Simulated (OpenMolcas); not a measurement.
## Single-point calculation of BNH₃ (charge +1) (part 1 of 2)

BNH₃, charge +1, computed with CASSCF/STO-3G (OpenMolcas 26.06).

The run did not end well. The geometry is that of the parent species in another charge or spin state. The geometry comes from this level: PBE0-D4/def2-TZVP.

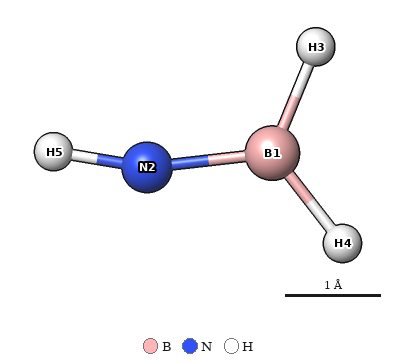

Figure 1. The structure as given in the input (ball-and-stick view, seen on its broad side; atoms are numbered from 1 in the order of the input). Bond lengths as drawn: B–H 1.20 to 1.21 Å, B–N 1.33 Å and H–N 1.00 Å.

### Input
```
* BH3N CASSCF

&GATEWAY
  BasLib=$CurrDir
  Coord
  5
  angstrom
  B       -0.310800      -0.370100      -0.091600
  N        0.531200       0.655200      -0.019800
  H       -0.414800      -1.107400       0.862500
  H       -0.964100      -0.573100      -1.081900
  H        1.208400       1.321700       0.289300
  Basis=STO-3G
  Group=NoSym

&SEWARD

&RASSCF
  FileOrb=$CurrDir/step1.UnaOrb
  Spin=1
  Nactel=2 0 0
  Inactive=6
  Ras2=2
  OrbListing=Nothing
```

Machine: 1 thread of Intel Xeon @ 2.90GHz (Ice Lake), 16 GiB of memory available, shared host.

Launch command:
```bash
export MOLCAS_MEM=1860
pymolcas step2.inp > step2.log
```

### Output
```
--- Start Module: gateway ---

                                              &GATEWAY

                       available to each process: 1.9 GB of memory, 1 thread

 Basis Set     1 Label: B.STO-3G
 Basis set is read from library:.
 basistype.tbl is not found

 Basis Set     2 Label: N.STO-3G
 Basis set is read from library:.
 basistype.tbl is not found

 Basis Set     3 Label: H.STO-3G
 Basis set is read from library:.
 basistype.tbl is not found

++    Symmetry information:
      ---------------------

                    Character Table for C1

                             E
                    a        1  x, y, xy, Rz, z, xz, Ry, yz, Rx, I
--

++    Basis set information:
      ----------------------

      Basis set label: B.STO-3G.........

      Electronic valence basis set:
      ------------------
      Associated Effective Charge   5.000000 au
      Associated Actual Charge      5.000000 au
      Nuclear Model: Point charge

      Shell  nPrim  nBasis  Cartesian Spherical Contaminant
         s       6       2        X
         p       3       1        X

      Basis set label: N.STO-3G.........

      Electronic valence basis set:
      ------------------
      Associated Effective Charge   7.000000 au
      Associated Actual Charge      7.000000 au
      Nuclear Model: Point charge

      Shell  nPrim  nBasis  Cartesian Spherical Contaminant
         s       6       2        X
         p       3       1        X

      Basis set label: H.STO-3G.........

      Electronic valence basis set:
      ------------------
      Associated Effective Charge   1.000000 au
      Associated Actual Charge      1.000000 au
      Nuclear Model: Point charge

      Shell  nPrim  nBasis  Cartesian Spherical Contaminant
         s       3       1        X
--

++    Molecular structure info:
      -------------------------

                    ************************************************
                    **** Cartesian Coordinates / bohr, angstrom ****
                    ************************************************

     Center  Label                x              y              z                     x              y              z
        1      B1              -0.587327      -0.699388      -0.173099             -0.310800      -0.370100      -0.091600
        2      N2               1.003823       1.238149      -0.037417              0.531200       0.655200      -0.019800
        3      H3              -0.783858      -2.092683       1.629889             -0.414800      -1.107400       0.862500
        4      H4              -1.821885      -1.083002      -2.044495             -0.964100      -0.573100      -1.081900
        5      H5               2.283545       2.497651       0.546698              1.208400       1.321700       0.289300

                    ***************************************
                    *    InterNuclear Distances / bohr    *
                    ***************************************

               1 B1            2 N2            3 H3            4 H4            5 H5
    1 B1       0.000000
    2 N2       2.510819        0.000000
    3 H3       2.287064        4.131603        0.000000
    4 H4       2.274514        4.171418        3.949436        0.000000
    5 H5       4.356727        1.888181        5.626138        6.032405        0.000000

                    *******************************************
                    *    InterNuclear Distances / angstrom    *
                    *******************************************

               1 B1            2 N2            3 H3            4 H4            5 H5
    1 B1       0.000000
    2 N2       1.328668        0.000000
    3 H3       1.210262        2.186350        0.000000
    4 H4       1.203621        2.207419        2.089952        0.000000
    5 H5       2.305481        0.999182        2.977224        3.192211        0.000000

                    **************************************
                    *    Valence Bond Angles / degree    *
                    **************************************
                          Atom centers                 Phi
                      2 N2       1 B1       3 H3       118.81
                      2 N2       1 B1       4 H4       121.24
                      3 H3       1 B1       4 H4       119.95
                      1 B1       2 N2       5 H5       163.94

           ***************************************************************
           *              Valence Dihedral Angles / degree               *
           ***************************************************************
                    Atom centers                       Phi1     Phi2     Theta
           3 H3       1 B1       2 N2       5 H5        118.81   163.94    -0.15
           4 H4       1 B1       2 N2       5 H5        121.24   163.94   179.85
--

            Nuclear Potential Energy             27.14813580 au

--- Stop Module: gateway /rc=_RC_ALL_IS_WELL_ ---

--- Start Module: seward ---

                                              &SEWARD

                       available to each process: 1.9 GB of memory, 1 thread

               SEWARD will generate:
                  Multipole Moment integrals up to order  2
                  Kinetic Energy integrals
                  Nuclear Attraction integrals (point charge)
                  One-Electron Hamiltonian integrals
                  Velocity integrals
                  Orbital angular momentum around (  0.2592   0.3194  -0.0819 )
                  Velocity quadrupole around (  0.2592   0.3194  -0.0819 )
                  Two-Electron Repulsion integrals

                   Integrals are discarded if absolute value <: 1.00E-14
                   Integral cutoff threshold is set to       <: 1.00E-16

            Nuclear Potential Energy             27.14813580 au

      Basis set specifications :
      Symmetry species         a
      Basis functions           13

--- Stop Module: seward /rc=_RC_ALL_IS_WELL_ ---

--- Start Module: rasscf ---

                                              &RASSCF

                       available to each process: 1.9 GB of memory, 1 thread

      Header of the ONEINT file:
      --------------------------

      OrdInt status: non-squared

      Cartesian coordinates in angstrom:
      -----------------------------------------------------
      No.  Label        X            Y            Z
      -----------------------------------------------------
       1   B1        -0.31080000  -0.37010000  -0.09160000
       2   N2         0.53120000   0.65520000  -0.01980000
       3   H3        -0.41480000  -1.10740000   0.86250000
       4   H4        -0.96410000  -0.57310000  -1.08190000
       5   H5         1.20840000   1.32170000   0.28930000
      -----------------------------------------------------
      Nuclear repulsion energy =   27.14813580

++    Wave function specifications:
      -----------------------------

      Number of closed shell electrons          12
      Number of electrons in active shells       2
      Max number of holes in RAS1 space          0
      Max nr of electrons in RAS3 space          0
      Number of inactive orbitals                6
      Number of active orbitals                  2
      Number of secondary orbitals               5
      Spin quantum number                      0.0
      State symmetry                             1
--

++    Orbital specifications:
      -----------------------

      Symmetry species                           1
                                                 a
      Frozen orbitals                            0
      Inactive orbitals                          6
      Active orbitals                            2
      RAS1 orbitals                              0
      RAS2 orbitals                              2
      RAS3 orbitals                              0
      Secondary orbitals                         5
      Deleted orbitals                           0
      Number of basis functions                 13
--

++    CI expansion specifications:
      ----------------------------

      Number of CSFs                             3
      Number of spin combinations                3
      Number of determinants                     4
      Number of root(s) required                 1
      Root chosen for geometry opt.              1
      CI root used                               1

      highest root included in the CI            1
      max. size of the explicit Hamiltonian      3
--

++    Optimization specifications:
      ----------------------------

      RASSCF algorithm: Conventional
      Maximum number of macro iterations       200
      Maximum number of SX iterations          100
      Threshold for RASSCF energy            1.000E-08
      Threshold for max MO rotation          1.000E-01
      Threshold for max BLB element          1.000E-04
      Level shift parameter                  5.000E-01
      Make Quasi-Newton update
--

      The MO-coefficients are taken from the file:
      step1.UnaOrb
      Title:UHF natural orbitals

      Total molecular charge    1.00

      ************************************************************************************************************************
      *                                            Wave function control section                                             *
      ************************************************************************************************************************

                                         RASSCF iterations: Energy and convergence statistics
                                         ----------------------------------------------------

          iter iter root      energy       change     param      element    value   shift minimum  type update hh:mm:ss
 Nr of preliminary CI iterations:   1
        1   1    6    1   -79.47898477    0.00E+00   5.52E-03    3   8 1 -1.23E-02*  0.02   0.00    SX    NO    0:00:00
        2   1    6    1   -79.47916921   -1.84E-04*  3.35E-03    6   8 1 -3.25E-03*  0.03   0.00    SX    NO    0:00:00
        3   1    5    1   -79.47918981   -2.06E-05*  1.01E-03    7   9 1 -1.49E-03*  0.02   0.00    SX    NO    0:00:00
        4   1    5    1   -79.47919369   -3.87E-06*  8.25E-04    6   8 1 -7.94E-04*  0.02   0.00    SX    NO    0:00:00
        5   1    5    1   -79.47919460   -9.10E-07*  4.12E-04    7   9 1 -3.92E-04*  0.02   1.12    QN   YES    0:00:00
        6   1    4    1   -79.47919493   -3.37E-07*  6.49E-04    7   9 1 -1.13E-04*  0.02   1.36    QN   YES    0:00:00
        7   1    4    1   -79.47919502   -8.96E-08*  3.03E-03    6   7 1 -4.91E-05   0.02   2.34    QN   YES    0:00:00
        8   1    5    1   -79.47919540   -3.81E-07*  4.50E-03    7   9 1  3.67E-04*  0.02   2.50    LS   YES    0:00:00
        9   1    5    1   -79.47919610   -6.96E-07*  6.64E-03    7   9 1  8.76E-04*  0.02   2.50    LS   YES    0:00:00
       10   1    5    1   -79.47919744   -1.34E-06* -1.76E-03    7   9 1  1.63E-03*  0.02   2.50    QN   YES    0:00:00
       11   1    5    1   -79.47919322    4.22E-06* -3.43E-02    7   9 1  2.46E-03*  0.02  -0.50    QN   YES    0:00:00
       12   1    5    1   -79.47926172   -6.85E-05* -4.62E-02    7   9 1  2.23E-03*  0.02   2.50    LS   YES    0:00:00
       13   1    6    1   -79.47945975   -1.98E-04* -6.00E-02    6   7 1 -2.19E-03*  0.02   2.50    LS   YES    0:00:00
       14   1    6    1   -79.47989034   -4.31E-04*  1.18E-01*   6   7 1 -3.37E-03*  0.02   2.50    QN   YES    0:00:00
       15   1    5    1   -79.47923720    6.53E-04*  9.71E-02    6   8 1 -9.94E-04*  0.02  -0.50    LS   YES    0:00:00
       16   1    6    1   -79.47972051   -4.83E-04*  1.10E-01*   6   7 1 -2.95E-03*  0.02   2.50    LS   YES    0:00:00
       17   1    7    1   -79.48084056   -1.12E-03*  1.66E-01*   6   7 1 -4.92E-03*  0.02   2.50    QN   YES    0:00:00
       18   1    6    1   -79.47937203    1.47E-03*  1.25E-01*   6   7 1 -1.71E-03*  0.02  -0.50    LS   YES    0:00:00
       19   1    7    1   -79.48035340   -9.81E-04*  1.32E-01*   6   7 1 -4.24E-03*  0.02   2.50    LS   YES    0:00:00
       20   1    6    1   -79.48217332   -1.82E-03*  2.11E-01*   6   7 1 -6.06E-03*  0.01   2.50    QN   YES    0:00:00
       21   1    6    1   -79.47961955    2.55E-03*  1.48E-01*   6   7 1 -2.56E-03*  0.02  -0.50    LS   YES    0:00:00
       22   1    7    1   -79.48120412   -1.58E-03*  1.48E-01*   6   7 1 -5.25E-03*  0.02   2.50    LS   YES    0:00:00
       23   1    7    1   -79.48363186   -2.43E-03*  2.57E-01*   6   7 1 -6.67E-03*  0.01   2.50    QN   YES    0:00:00
       24   1    6    1   -79.47987323    3.76E-03*  1.68E-01*   6   7 1 -3.17E-03*  0.02  -0.50    LS   YES    0:00:00
       25   1    6    1   -79.48204267   -2.17E-03*  1.60E-01*   6   7 1 -5.90E-03*  0.01   2.50    LS   YES    0:00:00
       26   1    7    1   -79.48494248   -2.90E-03*  3.06E-01*   6   7 1 -6.80E-03*  0.00   2.50    QN   YES    0:00:00
       27   1    7    1   -79.47997593    4.97E-03*  1.87E-01*   7   9 1 -4.39E-03*  0.02  -0.50    LS   YES    0:00:00
       28   1    7    1   -79.48263620   -2.66E-03*  1.71E-01*   6   7 1 -6.18E-03*  0.01   2.50    LS   YES    0:00:00
       29   1    7    1   -79.48587264   -3.24E-03*  3.54E-01*   6   7 1 -6.70E-03*  0.00   2.50    QN   YES    0:00:00
       30   1    7    1   -79.47986369    6.01E-03*  2.03E-01*   7   9 1 -6.53E-03*  0.01  -0.50    LS   YES    0:00:00
       31   1    7    1   -79.48285467   -2.99E-03*  1.80E-01*   6   7 1 -6.23E-03*  0.01   2.50    LS   YES    0:00:00
       32   1    7    1   -79.48632332   -3.47E-03* -3.82E-01*   6   7 1 -6.58E-03*  0.00   2.50    QN   YES    0:00:00
       33   1    7    1   -79.47971474    6.61E-03* -2.12E-01*   7   9 1 -8.05E-03*  0.01  -0.50    LS   YES    0:00:00
       34   1    7    1   -79.48287016   -3.16E-03* -1.85E-01*   6   7 1 -6.21E-03*  0.01   2.50    LS   YES    0:00:00
       35   1    7    1   -79.48645992   -3.59E-03* -3.91E-01*   6   7 1 -6.54E-03*  0.00   2.50    QN   YES    0:00:00
       36   1    7    1   -79.47964586    6.81E-03* -2.15E-01*   7   9 1 -8.63E-03*  0.01  -0.50    LS   YES    0:00:00
       37   1    7    1   -79.48286609   -3.22E-03* -1.86E-01*   6   7 1 -6.21E-03*  0.01   2.50    LS   YES    0:00:00
       38   1    7    1   -79.48649805   -3.63E-03* -3.94E-01*   6   7 1 -6.53E-03*  0.00   2.50    QN   YES    0:00:00
       39   1    7    1   -79.47960847    6.89E-03* -2.16E-01*   7   9 1 -8.90E-03*  0.01  -0.50    LS   YES    0:00:00
       40   1    7    1   -79.48285622   -3.25E-03* -1.87E-01*   6   7 1 -6.21E-03*  0.00   2.50    LS   YES    0:00:00
       41   1    7    1   -79.48650439   -3.65E-03* -3.95E-01*   6   7 1 -6.53E-03*  0.00   2.50    QN   YES    0:00:00
       42   1    7    1   -79.47959092    6.91E-03* -2.16E-01*   7   9 1 -8.96E-03*  0.01  -0.50    LS   YES    0:00:00
       43   1    7    1   -79.48285088   -3.26E-03* -1.87E-01*   6   7 1 -6.21E-03*  0.00   2.50    LS   YES    0:00:00
       44   1    7    1   -79.48650481   -3.65E-03* -3.95E-01*   6   7 1 -6.53E-03*  0.00   2.50    QN   YES    0:00:00
       45   1    7    1   -79.47957957    6.93E-03* -2.16E-01*   7   9 1 -8.98E-03*  0.01  -0.50    LS   YES    0:00:00
       46   1    7    1   -79.48284661   -3.27E-03* -1.88E-01*   6   7 1 -6.22E-03*  0.00   2.50    LS   YES    0:00:00
       47   1    7    1   -79.48650339   -3.66E-03* -3.96E-01*   6   7 1 -6.53E-03*  0.00   2.50    QN   YES    0:00:00
       48   1    7    1   -79.47957233    6.93E-03* -2.16E-01*   7   9 1 -8.96E-03*  0.01  -0.50    LS   YES    0:00:00
       49   1    7    1   -79.48284384   -3.27E-03* -1.88E-01*   6   7 1 -6.22E-03*  0.00   2.50    LS   YES    0:00:00
       50   1    7    1   -79.48650208   -3.66E-03* -3.96E-01*   6   7 1 -6.53E-03*  0.00   2.50    QN   YES    0:00:00
       51   1    7    1   -79.47956680    6.94E-03* -2.17E-01*   7   9 1 -8.94E-03*  0.01  -0.50    LS   YES    0:00:00
       52   1    7    1   -79.48284162   -3.27E-03* -1.88E-01*   6   7 1 -6.22E-03*  0.00   2.50    LS   YES    0:00:00
       53   1    7    1   -79.48650084   -3.66E-03* -3.96E-01*   6   7 1 -6.53E-03*  0.00   2.50    QN   YES    0:00:00
       54   1    7    1   -79.47956259    6.94E-03* -2.17E-01*   7   9 1 -8.92E-03*  0.01  -0.50    LS   YES    0:00:00
       55   1    7    1   -79.48283990   -3.28E-03* -1.88E-01*   6   7 1 -6.23E-03*  0.00   2.50    LS   YES    0:00:00
       56   1    7    1   -79.48649978   -3.66E-03* -3.96E-01*   6   7 1 -6.53E-03*  0.00   2.50    QN   YES    0:00:00
       57   1    7    1   -79.47955919    6.94E-03* -2.17E-01*   7   9 1 -8.91E-03*  0.01  -0.50    LS   YES    0:00:00
       58   1    7    1   -79.48283847   -3.28E-03* -1.88E-01*   6   7 1 -6.23E-03*  0.00   2.50    LS   YES    0:00:00
       59   1    7    1   -79.48649885   -3.66E-03* -3.96E-01*   6   7 1 -6.53E-03*  0.00   2.50    QN   YES    0:00:00
       60   1    7    1   -79.47955645    6.94E-03* -2.17E-01*   7   9 1 -8.90E-03*  0.01  -0.50    LS   YES    0:00:00
       61   1    7    1   -79.48283729   -3.28E-03* -1.88E-01*   6   7 1 -6.23E-03*  0.00   2.50    LS   YES    0:00:00
       62   1    7    1   -79.48649804   -3.66E-03* -3.96E-01*   6   7 1 -6.53E-03*  0.00   2.50    QN   YES    0:00:00
       63   1    7    1   -79.47955421    6.94E-03* -2.17E-01*   7   9 1 -8.89E-03*  0.01  -0.50    LS   YES    0:00:00
       64   1    7    1   -79.48283630   -3.28E-03* -1.88E-01*   6   7 1 -6.23E-03*  0.00   2.50    LS   YES    0:00:00
       65   1    7    1   -79.48649734   -3.66E-03* -3.96E-01*   6   7 1 -6.53E-03*  0.00   2.50    QN   YES    0:00:00
       66   1    7    1   -79.47955237    6.94E-03* -2.17E-01*   7   9 1 -8.88E-03*  0.01  -0.50    LS   YES    0:00:00
       67   1    7    1   -79.48283547   -3.28E-03* -1.88E-01*   6   7 1 -6.23E-03*  0.00   2.50    LS   YES    0:00:00
       68   1    7    1   -79.48649674   -3.66E-03* -3.96E-01*   6   7 1 -6.53E-03*  0.00   2.50    QN   YES    0:00:00
       69   1    7    1   -79.47955086    6.95E-03* -2.17E-01*   7   9 1 -8.87E-03*  0.01  -0.50    LS   YES    0:00:00
       70   1    7    1   -79.48283478   -3.28E-03* -1.88E-01*   6   7 1 -6.23E-03*  0.00   2.50    LS   YES    0:00:00
       71   1    7    1   -79.48649623   -3.66E-03* -3.96E-01*   6   7 1 -6.53E-03*  0.00   2.50    QN   YES    0:00:00
```

Run time: the OpenMolcas run behind this (5 atoms in its input) lasted 6.3 s of wall time on one thread of Intel Xeon Platinum 8375C (Ice Lake). The machine was shared, so the time is rough.
